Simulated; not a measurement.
# What relaxation does to 61SiO₂–18Al₂O₃–16Na₂O–5SnO₂ (mol %) glass

A 61SiO₂–18Al₂O₃–16Na₂O–5SnO₂ (mol %) glass at 2.74 g/cm³. The cell comes from a melt at 4000 K, run with the pair potential of Pedone and co-workers (2006) and cooled to 300 K at 25 K/ps. After that cell and atoms were relaxed with RPBE, which took the density from 2.74 to 2.55 g/cm³. The plots compare the cell that the potential left with the relaxed one, as smoothed shares.

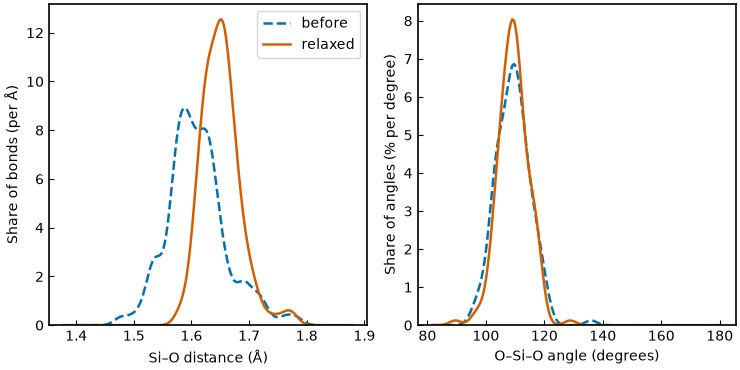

The mean Si–O bond goes from 1.610 to 1.651 Å, and its spread from 0.052 to 0.033 Å. The O–Si–O angles average 109.3° before and 109.4° after, with standard deviations of 5.8° and 5.1°. The relaxation frees 102 meV per atom; the start was a snapshot at 300 K, so about 39 meV of it is heat, and part of the first spread is thermal motion. No Si atom changes its number of O neighbours.

Unless a measurement is named, the values are calculated.

What the underlying runs cost (RPBE, Na14Al16Si27Sn2O89, 148 atoms, k-mesh 1×1×1, cutoff 420 eV), all on 4 threads of Arm Neoverse V2, shared host:

| run | wall time |
| --- | --- |
| SCF and DOS | 44 s |
| cell relaxation | 9.9 min |
